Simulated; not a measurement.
```sh
dft run in.yaml --threads 8 --pin off --events-out ev --progress --plain --max-ram 19148MiB
```

```yaml
crystal:
  periodic: [false, false, false]
  atoms:
    - {symbol: Si, position_ang: [-0.154969, -0.191759, -0.154531]}
    - {symbol: C, position_ang: [-0.398097, 0.104014, 1.674749]}
    - {symbol: C, position_ang: [-0.367830, -1.998067, -0.588265]}
    - {symbol: C, position_ang: [1.501053, 0.457679, -0.727789]}
    - {symbol: H, position_ang: [-1.226006, 0.572493, -0.889009]}
    - {symbol: H, position_ang: [-1.238372, 2.334698, -0.617306]}
    - {symbol: Cl, position_ang: [-1.095148, 3.579540, -0.305697]}
    - {symbol: H, position_ang: [-0.319856, 1.167529, 1.913445]}
    - {symbol: H, position_ang: [-1.379496, -0.244655, 2.005379]}
    - {symbol: H, position_ang: [0.360634, -0.427866, 2.255614]}
    - {symbol: H, position_ang: [0.386585, -2.606473, -0.081504]}
    - {symbol: H, position_ang: [-1.352026, -2.363461, -0.285543]}
    - {symbol: H, position_ang: [-0.263318, -2.161179, -1.663558]}
    - {symbol: H, position_ang: [1.631914, 0.314862, -1.803192]}
    - {symbol: H, position_ang: [1.598040, 1.525126, -0.514820]}
    - {symbol: H, position_ang: [2.316891, -0.062482, -0.218074]}
basis:
  gaussian: {orbitals: def2-SVP}
correlation: {method: ccsd_t}
```

What structure does this define?

The species is C₃H₁₁ClSi. Judged by distances it falls into 2 fragments: C3H10Si, HCl. The point group is Cs. Coordination: 1 Si tetrahedral; 3 C tetrahedral.

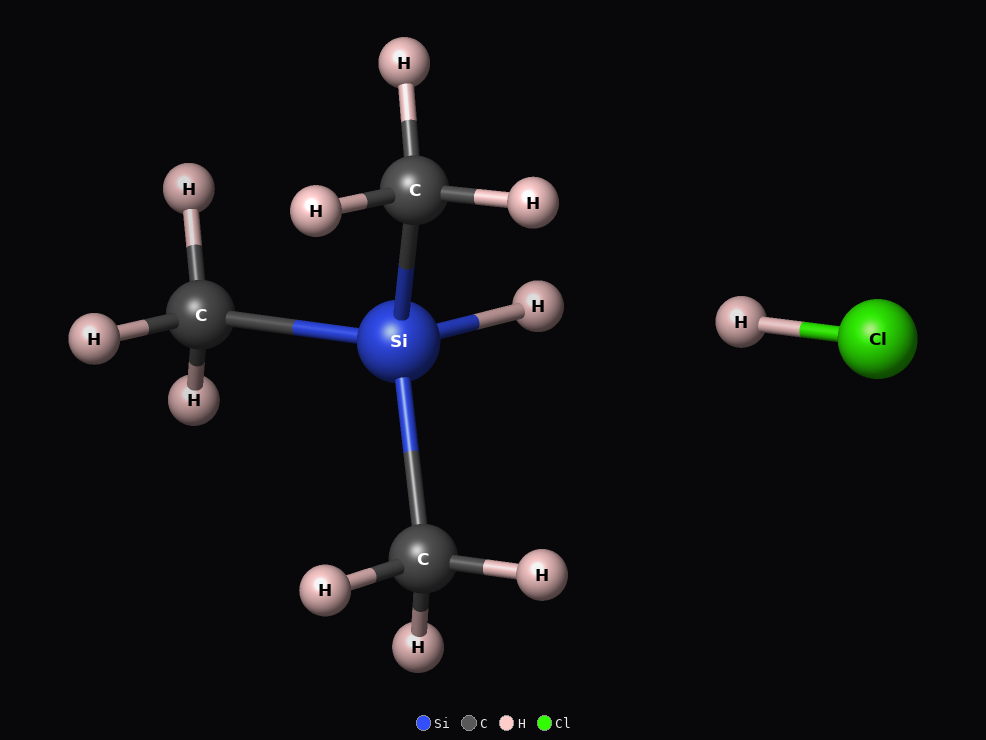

The CCSD(T)/def2-SVP run behind this (16 atoms in its input) took 14 s of wall time on 8 threads of Intel Xeon at 2.5 GHz. The host was shared with other jobs. The program was a development build.
